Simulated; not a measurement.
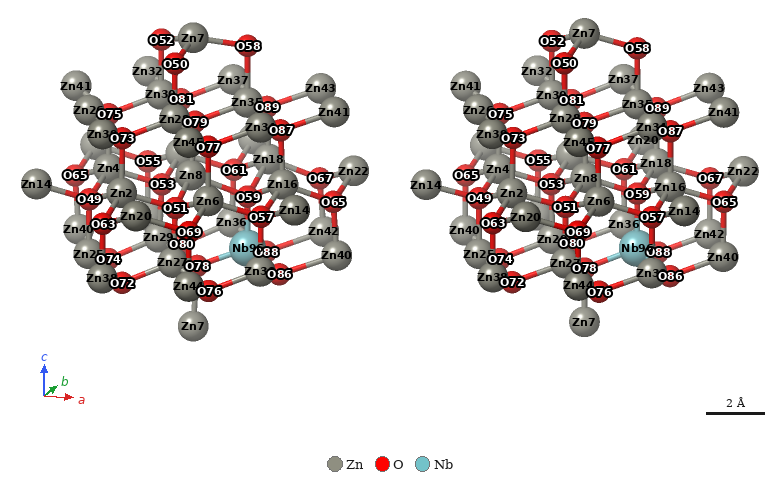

Two geometries of a defect cell of composition Zn47O48Nb (cell charge +3), drawn at one scale. One is the start of a relaxation, the other its converged end. The picture is a ball-and-stick view of the atoms within 5.8 Å of the atom that moves most (axes of the cell of the calculation (origin shifted)), seen slightly off an axis.

Level of theory: DFT, PBEsol, PAW, plane waves. (plane-wave cutoff 420 eV; k-point mesh 1 × 1 × 1; mesh shifted by (0.25, 0.25, 0.25); no spin polarisation; atoms relaxed in a fixed cell; force threshold 0.03 eV/Å; at most 80 steps)

Q: Which of the two is the end point?

A: The left one is the relaxed one. The atom that moves furthest is a Zn atom (0.19 Å roughly along [−2 −1 1]). Largest moves by element: Zn 0.19 Å, O 0.13 Å, Nb 0.02 Å. The cell stays as it was. Near-neighbour distances that change, for instance: O–Zn 1.927 → 2.173 Å, O–Zn 1.919 → 2.148 Å, O–Zn 1.949 → 2.176 Å, O–Zn 1.975 → 2.183 Å. Bond angles that change, for instance: O–Zn–O 108.1° → 97.3°, Zn–O–Zn 107.4° → 117.1°, O–Zn–O 111.7° → 102.8°. After 5 geometry steps the energy has fallen by 3.290 eV per cell of the calculation. The largest force component goes from 3.1 to 0.011 eV/Å.

Limits of the set-up: the cell is charged, on a uniform background, and energies carry no finite-size correction.

Cost: the PBEsol relaxation behind this (96 atoms in its input) took 5.8 s on one NVIDIA GB200 GPU, with 8 threads of Arm Neoverse V2. Command: `dft run in.yaml --threads 8 --pin off --max-ram 118750MiB --runs-dir r --events-out ev --progress --plain --backend cuda --devices 0, --max-vram 170GiB`. The host was shared, so the time is rough. The program was a development build.
